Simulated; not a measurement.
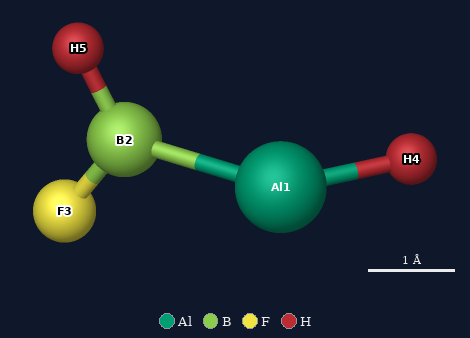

The structure (ball-and-stick view, seen at a tilt; atoms are numbered from 1 in the order of the input). Sticks mark near contacts. Bond lengths as drawn: Al–B 2.13 Å, Al–H 1.60 Å, B–F 1.33 Å and B–H 1.22 Å.

Single-point calculation of AlBH₂F

The run: single-point calculation of AlBH₂F, multiplicity 2. Method and program: CCSD(T)/def2-SVP, UHF.

The geometry was optimised with r2SCAN/def2-SVP.

### The input
```yaml
crystal:
  periodic: [false, false, false]
  atoms:
    - symbol: Al
      position_ang: [0.875211, 0.355889, 0.490516]
    - symbol: B
      position_ang: [0.855193, -1.436862, -0.655375]
    - symbol: F
      position_ang: [-0.199581, -1.831848, -1.369136]
    - symbol: H
      position_ang: [0.690172, 0.578015, 2.066400]
    - symbol: H
      position_ang: [1.886105, -2.073894, -0.813005]
basis:
  gaussian:
    orbitals: def2-SVP
total_charge: 0
magnetization:
  spin_polarized: true
  initial_magnetization: 1
correlation:
  method: ccsd_t
  frozen_orbitals: {Al: 5, B: 1, F: 1, H: 0}
scf:
  omitted_lower_state_checks: [cluster_reference, increment]
```

Run on 1 thread of Arm Neoverse V1, 24 GiB of memory available, shared host.

Launch command:
```bash
dft run job.yaml --threads 1 --pin off --max-ram 3480MiB --events-out events.jsonl --progress --plain --runs-dir runs
```

### The program's output
```
Functional definition: HF
  name "HF"
  exchange = exact_x
  correlation = 0
these checks for a lower state are left out or cut short: cluster_reference, increment
533 factors; integrals over basis functions are off by at most 1.1e-3 eV
mean field evaluation 1: about -9984.8101 eV, gradient 1.6e1 eV
mean field evaluation 2: about -9984.8498 eV, gradient 1.6e1 eV
mean field evaluation 4: about -9986.6737 eV, gradient 2.4e0 eV
mean field evaluation 8: about -9986.8575 eV, gradient 2.4e-1 eV
mean field evaluation 16: about -9985.9242 eV, gradient 3.6e0 eV
mean field -9986.86116865 eV, -367.0103786103 hartree, gradient 2.5e-6 eV, S^2 0.776124; 2 other end points of the search recorded, 0 dependent functions left out
7 core orbitals not correlated: weight in the atoms' cores, before any rotation towards them, 1.000 or more for the frozen orbitals, at most 0.000 for the correlated occupied ones
reference -9986.86116865 eV, -367.0103786103 hartree; 8, 7 occupied and 41, 42 virtual orbitals, 533 factors
second order -8.42028943 eV of doubles, -0.00000000 eV of singles
cycle   1  -8.82376480 eV  change   -4.0e-1 eV  update   8.8e-2
cycle   2  -9.11083331 eV  change   -2.9e-1 eV  update   3.2e-2
cycle   3  -9.20716544 eV  change   -9.6e-2 eV  update   2.0e-2
cycle   4  -9.20581095 eV  change    1.4e-3 eV  update   8.1e-3
cycle   5  -9.20522016 eV  change    5.9e-4 eV  update   4.1e-3
cycle   6  -9.20704162 eV  change   -1.8e-3 eV  update   2.3e-3
cycle   7  -9.20734889 eV  change   -3.1e-4 eV  update   1.2e-3
cycle   8  -9.20745352 eV  change   -1.0e-4 eV  update   5.8e-4
cycle   9  -9.20765718 eV  change   -2.0e-4 eV  update   3.0e-4
cycle  10  -9.20756306 eV  change    9.4e-5 eV  update   1.8e-4
cycle  11  -9.20754708 eV  change    1.6e-5 eV  update   1.1e-4
cycle  12  -9.20756841 eV  change   -2.1e-5 eV  update   5.0e-5
cycle  13  -9.20758215 eV  change   -1.4e-5 eV  update   2.8e-5
cycle  14  -9.20758679 eV  change   -4.6e-6 eV  update   1.8e-5
perturbative correction -0.19707657 eV, -0.0072424304 hartree
Total energy: -9996.26583201 eV, -367.3559936141 hartree
Checks for a lower state left out: cluster_reference, increment
```

### Results in brief

```json
{"quantity": "outcome", "value": "converged"}
{"quantity": "total energy", "value": "−367.355994 hartree"}
{"quantity": "SCF energy", "value": "−367.010379 hartree"}
{"quantity": "MP2 energy", "value": "−367.319819 hartree"}
{"quantity": "CCSD energy", "value": "−367.348751 hartree"}
{"quantity": "correlation energy", "value": "−0.345615 hartree"}
{"quantity": "(T) correction", "value": "−0.007242 hartree"}
{"quantity": "basis functions", "value": "56"}
{"quantity": "T1 diagnostic", "value": "0.020"}
{"quantity": "⟨S²⟩", "value": "0.776"}
{"quantity": "SCF solution under orbital rotations", "value": "stable"}
{"quantity": "wall time", "value": "2.6 s"}
{"quantity": "peak memory", "value": "0.17 GiB"}
```
